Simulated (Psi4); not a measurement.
## Run report: AlH₂ClO, single-point calculation

System: AlH₂ClO.
Method: PBE/def2-SVP, RKS (Psi4 1.11).

The geometry comes from this level: PBE0-D4/def2-TZVP.

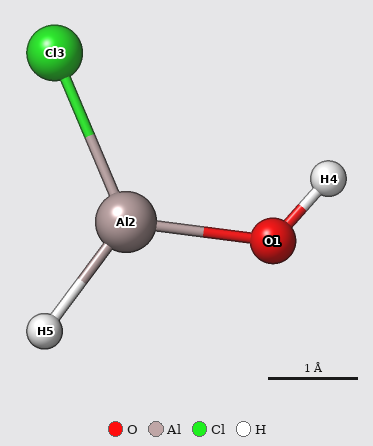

*The structure as given in the input (ball-and-stick view, seen on its broad side; atoms are numbered from 1 in the order of the input). Sticks mark near contacts.*

Bond lengths as drawn: Al–Cl 2.10 Å, Al–H 1.56 Å, Al–O 1.68 Å and H–O 0.96 Å.

**The input (run.py)**
```python
import psi4

psi4.set_memory(1600000000)
psi4.set_num_threads(1)
psi4.set_output_file('alclh2o.out', False)

mol = psi4.geometry("""
0 1
O     -1.110100     0.370900    -0.514400
Al     0.431000     0.184900     0.137500
Cl     1.114900    -1.725400     0.662800
H     -1.719500    -0.349100    -0.669500
H      1.333500     1.445000     0.342200
symmetry c1
""")

psi4.set_options({
    'basis': 'def2-SVP',
    'scf_type': 'df',
    'guess': 'sad',
})

E, wfn = psi4.energy("PBE", molecule=mol, return_wfn=True)
print(f'PBE energy: {E:.10f} Eh')
for k, v in sorted(psi4.core.scalar_variables().items()):
    print(f'{k:45s} {v:18.10f}')
```

Run on 1 thread of Intel Xeon @ 2.50GHz (Skylake/Cascade Lake), 16 GiB of memory available, shared host.

Launch command:
```bash
python run.py
```

**What the program printed**
```
Psi4 1.11 release

   => Loading Basis Set <=

    Name: DEF2-SVP
    Role: ORBITAL
    Keyword: BASIS

         ---------------------------------------------------------
                                   SCF
                              RKS Reference
                        1 Threads,   1525 MiB Core
         ---------------------------------------------------------

  ==> Geometry <==

    Molecular point group: c1
    Full point group: C1

    Geometry (in Angstrom), charge = 0, multiplicity = 1:

       Center              X                  Y                   Z               Mass
    ------------   -----------------  -----------------  -----------------  -----------------
         O           -1.516183711933     0.975062145347    -0.743632776006    15.994914619570
         AL           0.024916288067     0.789062145347    -0.091732776006    26.981538530000
         CL           0.708816288067    -1.121237854653     0.433567223994    34.968852682000
         H           -2.125583711933     0.255062145347    -0.898732776006     1.007825032230
         H            0.927416288067     2.049162145347     0.112967223994     1.007825032230

  Running in c1 symmetry.

  Rotational constants: A =      0.82803  B =      0.12381  C =      0.10771 [cm^-1]
  Rotational constants: A =  24823.75267  B =   3711.79348  C =   3228.97774 [MHz]
  Nuclear repulsion =  129.301590769676494

  Charge       = 0
  Multiplicity = 1
  Electrons    = 40
  Nalpha       = 20
  Nbeta        = 20

  ==> Algorithm <==

  SCF Algorithm Type is DF.
  DIIS enabled.
  MOM disabled.
  Fractional occupation disabled.
  Guess Type is SAD.
  Energy threshold   = 1.00e-06
  Density threshold  = 1.00e-06
  Integral threshold = 1.00e-12

  ==> Primary Basis <==

  Basis Set: DEF2-SVP
    Blend: DEF2-SVP
    Number of shells: 28
    Number of basis functions: 60
    Number of Cartesian functions: 63
    Spherical Harmonics?: true
    Max angular momentum: 2

  ==> DFT Potential <==

   => LibXC <=

    Version 7.1.2

   => Composite Functional: PBE <=

    PBE GGA Exchange-Correlation Functional

    Deriv               =              1
    GGA                 =           TRUE
    Meta                =          FALSE

    Exchange Hybrid     =          FALSE
    MP2 Hybrid          =          FALSE

   => Exchange Functionals <=

    1.0000     XC_GGA_X_PBE

   => Correlation Functionals <=

    1.0000     XC_GGA_C_PBE

   => LibXC Density Thresholds  <==

    XC_GGA_C_PBE:  1.00E-12
    XC_GGA_X_PBE:  1.00E-15

   => Molecular Quadrature <=

    Radial Scheme          =       TREUTLER
    Pruning Scheme         =           NONE
    Nuclear Scheme         =       TREUTLER

    Blocking Scheme        =         OCTREE
    BS radius alpha        =              1
    Pruning alpha          =              1
    Radial Points          =             75
    Spherical Points       =            302
    Total Points           =         108662
    Total Blocks           =            860
    Max Points             =            256
    Max Functions          =             59
    Weights Tolerance      =       1.00E-15

   => Loading Basis Set <=

    Name: (DEF2-SVP AUX)
    Role: JKFIT
    Keyword: DF_BASIS_SCF

  ==> Integral Setup <==

  DFHelper Memory: AOs need 0.011 GiB; user supplied 0.970 GiB.
  SCF_SUBTYPE=INCORE selected. In-core MEM_DF algorithm will be used.
  Using in-core AOs.

  ==> MemDFJK: Density-Fitted J/K Matrices <==

    J tasked:                   Yes
    K tasked:                    No
    wK tasked:                   No
    Memory [MiB]:               993
    Algorithm:                 Core
    Schwarz Cutoff:           1E-12
    Mask sparsity (%):       2.0000
    Fitting Condition:        1E-10

   => Auxiliary Basis Set <=

  Basis Set: (DEF2-SVP AUX)
    Blend: DEF2-UNIVERSAL-JKFIT
    Number of shells: 113
    Number of basis functions: 369
    Number of Cartesian functions: 443
    Spherical Harmonics?: true
    Max angular momentum: 4

  Cached 100.0% of DFT collocation blocks in 0.147 [GiB].

  Minimum eigenvalue in the overlap matrix is 2.6798709258E-02.
  Reciprocal condition number of the overlap matrix is 6.8367862399E-03.
    Using symmetric orthogonalization.

  ==> Pre-Iterations <==

  SCF Guess: Superposition of Atomic Densities via on-the-fly atomic UHF (no occupation information).

   -------------------------
    Irrep   Nso     Nmo
   -------------------------
     A         60      60
   -------------------------
    Total      60      60
   -------------------------

  ==> Iterations <==

                           Total Energy        Delta E     RMS |[F,P]|

   @DF-RKS iter SAD:  -778.04724842823930   -7.78047e+02   0.00000e+00
   @DF-RKS iter   1:  -778.21459984747617   -1.67351e-01   1.35346e-02 DIIS/ADIIS
   @DF-RKS iter   2:  -775.90679838854021    2.30780e+00   3.56803e-02 DIIS/ADIIS
   @DF-RKS iter   3:  -778.45126200655409   -2.54446e+00   3.80076e-03 DIIS/ADIIS
   @DF-RKS iter   4:  -778.47441263825942   -2.31506e-02   1.56439e-03 DIIS/ADIIS
   @DF-RKS iter   5:  -778.47887703912852   -4.46440e-03   4.16045e-04 DIIS/ADIIS
   @DF-RKS iter   6:  -778.47922046457438   -3.43425e-04   1.40456e-04 DIIS/ADIIS
   @DF-RKS iter   7:  -778.47925907063814   -3.86061e-05   3.08514e-05 DIIS
   @DF-RKS iter   8:  -778.47926062833994   -1.55770e-06   7.60172e-06 DIIS
   @DF-RKS iter   9:  -778.47926072769485   -9.93549e-08   1.36460e-06 DIIS
   @DF-RKS iter  10:  -778.47926073052770   -2.83285e-09   2.18596e-07 DIIS
  Energy and wave function converged.

  ==> Post-Iterations <==

   Electrons on quadrature grid:
      Ntotal   =   40.0000121180 ; deviation = 1.212e-05

    Orbital Energies [Eh]
    ---------------------

    Doubly Occupied:

       1A   -100.625193     2A    -55.401369     3A    -18.754333
       4A     -9.161753     5A     -6.988258     6A     -6.984024
       7A     -6.983291     8A     -3.957867     9A     -2.567744
      10A     -2.562948    11A     -2.559312    12A     -0.883933
      13A     -0.731835    14A     -0.463235    15A     -0.368054
      16A     -0.312280    17A     -0.297215    18A     -0.291426
      19A     -0.277249    20A     -0.273747

    Virtual:

      21A     -0.047867    22A     -0.029901    23A      0.027851
      24A      0.078285    25A      0.098222    26A      0.112928
      27A      0.250208    28A      0.266983    29A      0.321732
      30A      0.352180    31A      0.416888    32A      0.417538
      33A      0.442271    34A      0.577002    35A      0.611784
      36A      0.650266    37A      0.692297    38A      0.725408
      39A      0.741749    40A      0.770657    41A      0.828166
      42A      0.876890    43A      0.901558    44A      0.909006
      45A      0.948043    46A      1.020808    47A      1.084166
      48A      1.211517    49A      1.284077    50A      1.417195
      51A      1.480202    52A      1.570068    53A      1.667572
      54A      2.000734    55A      2.160978    56A      2.597214
      57A      2.741554    58A      2.865546    59A      3.039168
      60A      3.590880

    Final Occupation by Irrep:
              A
    DOCC [    20 ]
    NA   [    20 ]
    NB   [    20 ]

  @DF-RKS Final Energy:  -778.47926073052770

   => Energetics <=

    Nuclear Repulsion Energy =            129.3015907696764941
    One-Electron Energy =               -1335.0504217635611894
    Two-Electron Energy =                 483.1615191908908287
    DFT Exchange-Correlation Energy =     -55.8919489275339316
    Empirical Dispersion Energy =           0.0000000000000000
    VV10 Nonlocal Energy =                  0.0000000000000000
    Total Energy =                       -778.4792607305276988

Computation Completed

Properties will be evaluated at   0.000000,   0.000000,   0.000000 [a0]

Properties computed using the SCF density matrix

 Multipole Moments:

 ------------------------------------------------------------------------------------
     Multipole            Electronic (a.u.)      Nuclear  (a.u.)        Total (a.u.)
 ------------------------------------------------------------------------------------

 L = 1.  Multiply by 2.5417464519 to convert [e a0] to [Debye]
 Dipole X            :          1.4259688           -1.8025124           -0.3765436
 Dipole Y            :         -2.5569320            2.4594517           -0.0974803
 Dipole Z            :          0.9115012           -1.0520314           -0.1405302
 Magnitude           :                                                    0.4135653

 ------------------------------------------------------------------------------------

	total time  =          5 seconds =       0.08 minutes
```

**Standard output**
```
PBE energy: -778.4792607305 Eh
CURRENT ENERGY                                   -778.4792607305
CURRENT REFERENCE ENERGY                         -778.4792607305
DD SOLVATION ENERGY                                 0.0000000000
DFT FUNCTIONAL TOTAL ENERGY                      -778.4792607305
DFT TOTAL ENERGY                                 -778.4792607305
DFT VV10 ENERGY                                     0.0000000000
DFT XC ENERGY                                     -55.8919489275
GRID ELECTRONS ALPHA                               20.0000060590
GRID ELECTRONS BETA                                20.0000060590
GRID ELECTRONS TOTAL                               40.0000121180
NUCLEAR REPULSION ENERGY                          129.3015907697
ONE-ELECTRON ENERGY                             -1335.0504217636
PCM POLARIZATION ENERGY                             0.0000000000
PE ENERGY                                           0.0000000000
SCF ITERATION ENERGY                             -778.4792607305
SCF ITERATIONS                                     10.0000000000
SCF TOTAL ENERGY                                 -778.4792607305
TWO-ELECTRON ENERGY                               483.1615191909
XC GRID RADIAL POINTS                              75.0000000000
XC GRID SPHERICAL POINTS                          302.0000000000
XC GRID TOTAL POINTS                           108662.0000000000
```

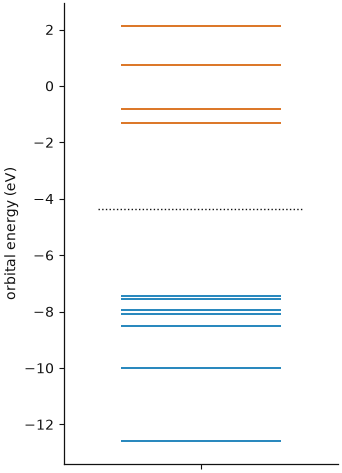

*Orbital energies near the frontier; the dotted line parts filled from empty levels, and levels within 0.02 eV of each other stand side by side.*

Highest filled −7.45 eV, lowest empty −1.30 eV, 6.15 eV apart.

**Results in brief**

- outcome: converged
- total energy: −778.479261 hartree
- basis functions: 60
- HOMO: −7.45 eV
- LUMO: −1.30 eV
- dipole moment: 1.05 D
- wall time: 6.3 s
- peak memory: 0.36 GiB
